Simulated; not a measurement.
Ds: atomic calculation

System: atomic darmstadtium (Ds) in the configuration [Rn] 5f14 6d9 7s1 (6d3/2: 4, 6d5/2: 5).
Method: Dirac Kohn-Sham, PBEsol, spin-unpolarised, spherical densities, finite nucleus (the in-house radial solver).

### The program's output
```
1s1/2   1   2.0000       -6693.36053993
2s1/2   1   2.0000       -1347.52707420
2p1/2   1   2.0000       -1312.45455173
2p3/2   1   4.0000        -953.07482129
3s1/2   1   2.0000        -358.84978973
3p1/2   1   2.0000        -341.61063238
3p3/2   1   4.0000        -255.11467550
3d3/2   1   4.0000        -227.86775747
3d5/2   1   6.0000        -212.73540819
4s1/2   1   2.0000        -101.11687705
4p1/2   1   2.0000         -92.70674359
4p3/2   1   4.0000         -68.25482519
4d3/2   1   4.0000         -55.08791695
4d5/2   1   6.0000         -51.05961577
4f5/2   1   6.0000         -33.75273371
4f7/2   1   8.0000         -32.57692635
5s1/2   1   2.0000         -25.50139372
5p1/2   1   2.0000         -21.77972622
5p3/2   1   4.0000         -14.88320676
5d3/2   1   4.0000          -9.44541729
5d5/2   1   6.0000          -8.45873881
5f5/2   1   6.0000          -2.12030408
5f7/2   1   8.0000          -1.92334424
6s1/2   1   2.0000          -4.29819487
6p1/2   1   2.0000          -3.00453161
6p3/2   1   4.0000          -1.66182879
6d3/2   1   4.0000          -0.26631246
6d5/2   1   5.0000          -0.17792365
7s1/2   1   1.0000          -0.29490346
7p1/2   1   0.0000          -0.08390976
7p3/2   1   0.0000          -0.02097220
6f5/2   1   0.0000           0.00026782
6f7/2   1   0.0000           0.00026782
7d3/2   1   0.0000           0.00018041
7d5/2   1   0.0000           0.00018041
Etot -45051.75134629011
Ekin 63001.148285304196
Encl -123575.99881033284
Eh 16190.43141895442
Exc -667.3322402158961
err 2.463146187272745e-09
it 15
```

### Orbitals

| orbital | occupation | energy (eV) | ⟨r⟩ (bohr) | outer maximum (bohr) |
| --- | --- | --- | --- | --- |
| 1s | 2 | −182135.6 | 0.01017 | 0.00555 |
| 2s | 2 | −36668.1 | 0.04173 | 0.0359 |
| 2p1/2 | 2 | −35713.7 | 0.03253 | 0.0237 |
| 2p3/2 | 4 | −25934.5 | 0.04556 | 0.0353 |
| 3s | 2 | −9764.8 | 0.1103 | 0.103 |
| 3p1/2 | 2 | −9295.7 | 0.1021 | 0.0939 |
| 3p3/2 | 4 | −6942.0 | 0.1253 | 0.116 |
| 3d3/2 | 4 | −6200.6 | 0.1069 | 0.0882 |
| 3d5/2 | 6 | −5788.8 | 0.1133 | 0.0938 |
| 4s | 2 | −2751.5 | 0.2369 | 0.228 |
| 4p1/2 | 2 | −2522.7 | 0.2324 | 0.222 |
| 4p3/2 | 4 | −1857.3 | 0.2751 | 0.264 |
| 4d3/2 | 4 | −1499.0 | 0.2667 | 0.250 |
| 4d5/2 | 6 | −1389.4 | 0.2782 | 0.261 |
| 4f5/2 | 6 | −918.459 | 0.2577 | 0.214 |
| 4f7/2 | 8 | −886.463 | 0.2631 | 0.218 |
| 5s | 2 | −693.928 | 0.4706 | 0.456 |
| 5p1/2 | 2 | −592.657 | 0.4790 | 0.461 |
| 5p3/2 | 4 | −404.993 | 0.5640 | 0.540 |
| 5d3/2 | 4 | −257.023 | 0.5996 | 0.560 |
| 5d5/2 | 6 | −230.174 | 0.6258 | 0.582 |
| 6s | 2 | −116.960 | 0.9784 | 0.914 |
| 6p1/2 | 2 | −81.757 | 1.052 | 0.964 |
| 5f5/2 | 6 | −57.696 | 0.7451 | 0.635 |
| 5f7/2 | 8 | −52.337 | 0.7638 | 0.648 |
| 6p3/2 | 4 | −45.221 | 1.299 | 1.16 |
| 7s | 1 | −8.025 | 2.651 | 2.23 |
| 6d3/2 | 4 | −7.247 | 1.840 | 1.44 |
| 6d5/2 | 5 | −4.842 | 2.033 | 1.54 |
| 7p1/2 | 0 | −2.283 | 3.629 | 2.79 |

### Slater integrals of the outer shells (hartree)

| integral | value |
| --- | --- |
| F0(6d5/2,6d5/2) | 0.4487 |
| F2(6d5/2,6d5/2) | 0.2304 |
| F4(6d5/2,6d5/2) | 0.1513 |
| F0(6d5/2,6d3/2) | 0.4698 |
| F2(6d5/2,6d3/2) | 0.2414 |
| F4(6d5/2,6d3/2) | 0.1588 |
| G0(6d5/2,6d3/2) | 0.4637 |
| G2(6d5/2,6d3/2) | 0.2399 |

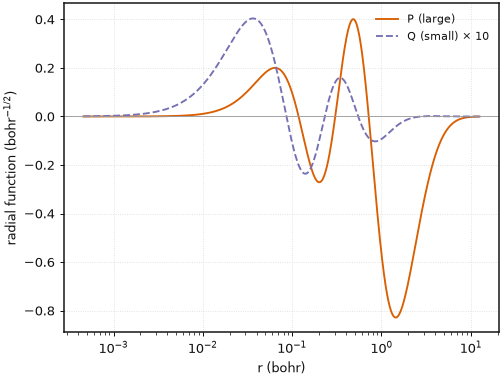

**Figure 1.** The large and small radial components of one occupied spinor. It is 6d3/2. The spinor has κ = 2: the large component has l = 2 and 3 radial nodes (r = 0.118, 0.304 and 0.720 bohr), the small one has l = 1. The small component carries 0.020 % of the norm; ⟨r⟩ = 1.84 bohr and the eigenvalue is −7.25 eV. The nodes of P give n − l − 1 and its extent picks the shell; Q has as many nodes as P for κ < 0 and one more for κ > 0.

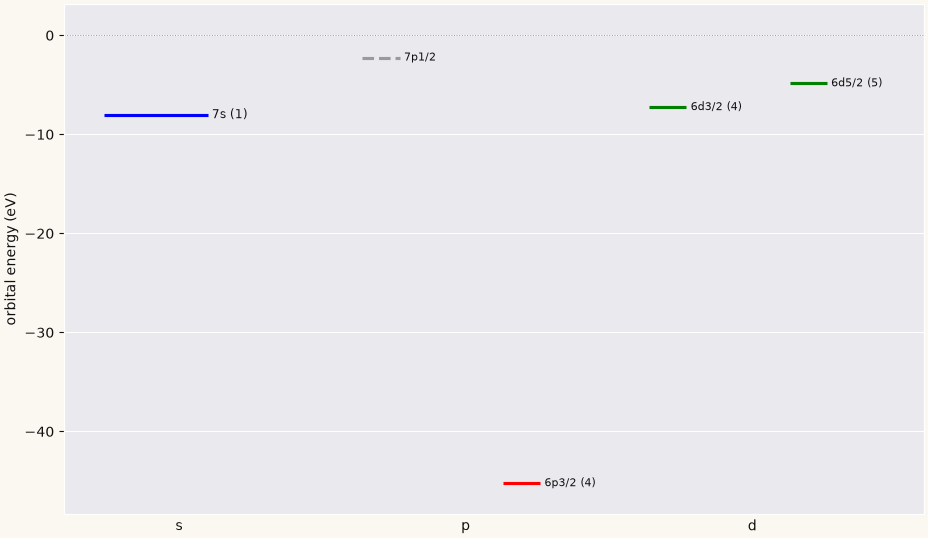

**Figure 2.** The outer levels are drawn by angular momentum (occupations in brackets, the lower j at the left of each column, empty levels dashed). The highest occupied level is 6d5/2 at −4.84 eV. From the top down the occupied levels run 6d5/2 (−4.84 eV), 6d3/2 (−7.25 eV), 7s (−8.02 eV), 6p3/2 (−45.2 eV). The lowest empty level drawn is 7p1/2 at −2.28 eV. Spin-orbit splittings: 6d 2.41 eV.

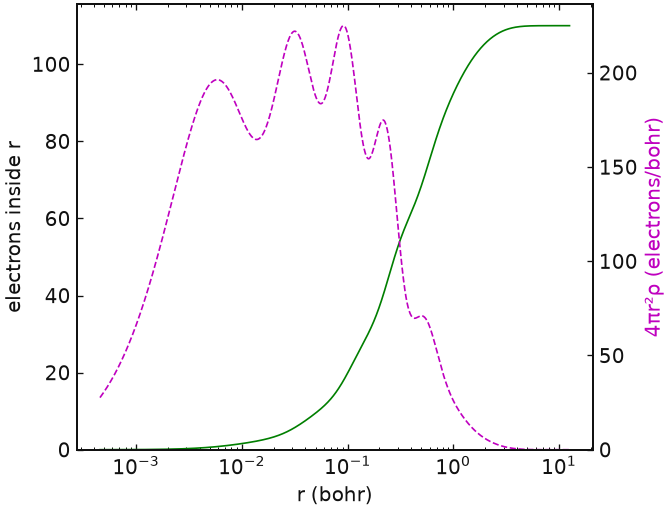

**Figure 3.** The number of electrons inside radius r (solid) and the radial density 4πr²ρ (dashed). The count levels off at 110 electrons. Half of them lie within 0.320 bohr, 90 % within 1.33 bohr and 99 % within 3.11 bohr. The radial density has minima at 0.0138, 0.0557, 0.158 and 0.428 bohr, where the count stands at 2.2, 10.6, 30.2 and 63.5; these part the shells that the density resolves.

### Input
```
Z 110
configuration [Rn] 5f14 6d9 7s1 7p0 6f0 7d0
relativity Dirac
functional pbe_sol,pbe_sol
spin unpolarised
j_filling energy
nucleus finite rms 6.0522 fm
c 137.035999084
```

Energies in input and log are in hartree, lengths in bohr (the nuclear radius in fm).

The run was one of a batch that the task file lists, launched with:
```bash
python <driver script> task.json out
```

### Summary

- outcome: converged
- total energy: −45051.7513 hartree
- kinetic energy: 63001.1483 hartree
- electron–nucleus energy: −123575.9988 hartree
- Hartree energy: 16190.4314 hartree
- exchange–correlation energy: −667.332240 hartree
- radius at density 0.001 e/bohr³: 4.44 bohr
- SCF iterations: 15
- hardware: 1 thread of AMD EPYC, 163 GiB of memory available, shared host

The run behind this took 0.21 s of wall time on one thread of AMD EPYC 7R43. The machine was shared with other jobs, which can slow a run.
